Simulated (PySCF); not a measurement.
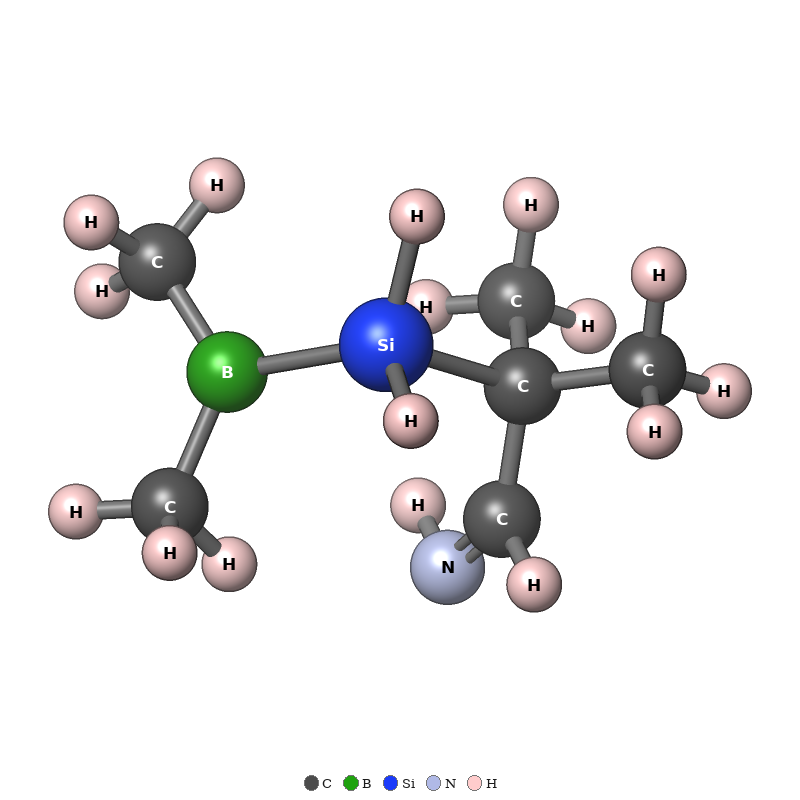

The computed structure is the end point of a GFN2-xTB optimisation. No frequency run is at hand to confirm it as a minimum. Method: PBE0/pcSseg-1, gas phase (PySCF 2.14.0).

**What is the HOMO energy (Kohn–Sham orbital)?**

−7.18 eV.

**Estimate the dipole moment.**

2.14 D.

**Estimate the LUMO energy (Kohn–Sham orbital).**

−1.70 eV.

The geometry is semi-empirical. Around B, Si such bond lengths and angles can be off by a tenth of an ångström or more and by several degrees, and values that hang on the shape move with them.

Timing: the PBE0/pcSseg-1 NMR shielding run behind this (25 atoms in its input) took 2.1 min (wall time) on one thread of Arm Neoverse N1, with a peak memory of 1.1 GiB. The host was shared with other jobs, which can slow a run.
